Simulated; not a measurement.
# A thicker film of Li2O (111) from two thinner ones

In a field along its normal an insulating film takes a dipole p. Written as a length, p/(ε₀AE), it should grow by 1 − 1/ε for each ångström added.

Set-up. Plane waves with PAW datasets (the program's set soft_2), r2SCAN; antifluorite films relaxed at a bulk in-plane lattice constant near the measured one, then held in weak fields of both signs with a dipole correction (A is the cell's area, E the outer field).

| run | distance between the outer atoms (Å) | p/(ε₀AE) (Å) |
| --- | --- | --- |
| 2 units | 3.869 | 4.543 |
| 3 units | 6.495 | 6.208 |
| 5 units | 11.748 | ? |

Q: Estimate the withheld value from the rows shown.

Two rows fix a line: slope = (6.208 − 4.543) / (6.495 − 3.869) = 0.6340, intercept 2.0901. That slope means ε = 1/(1 − 0.6340) = 2.73. At 11.748 it gives 0.6340 × 11.748 + 2.0901 = 9.538 Å, beyond the rows fitted. Rounding of the rows alone allows about ±0.004 Å there; two rows can't show whether the line holds.

The run itself gives 9.533 Å: a miss of −0.005 Å, or 0.1 % of the value. The length is met to within 1 %, though ε is more sensitive than the length: the two thickest films give ε = 2.72.

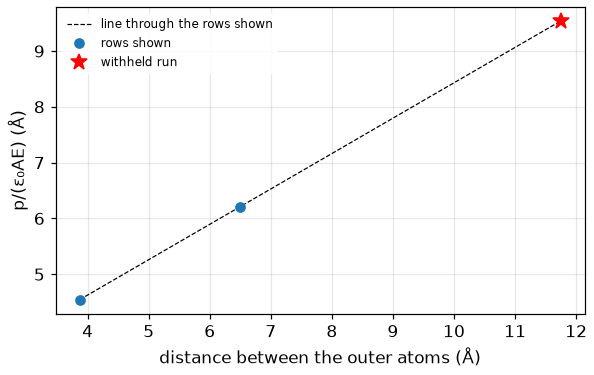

The fit and the withheld run.

**Limits.** This is the electronic response alone. A unit is one step of the cut along the normal (a plane, a pair of planes or a cell), and the layers relax along it, away from their bulk spacing where the functional's lattice constant differs from the one held.

Measured cost of this study's runs, whether or not they are used above (r2SCAN, Li2O, k-mesh 12×12×1, cutoff 500 eV), all on 4 threads of Arm Neoverse V1, shared host:

| run | atoms | runs | wall time |
| --- | --- | --- | --- |
| relaxation of atoms | 6 | 3 | 18 to 31 s each |
| SCF | 6 | 2 | 7.1 s each |
| relaxation of atoms | 9 | 3 | 22 to 39 s each |
| SCF | 9 | 2 | 12 s each |
| relaxation of atoms and DOS | 15 | 1 | 92 s |
| SCF | 15 | 2 | 26 s each |
| relaxation of atoms | 15 | 2 | 59 to 61 s each |
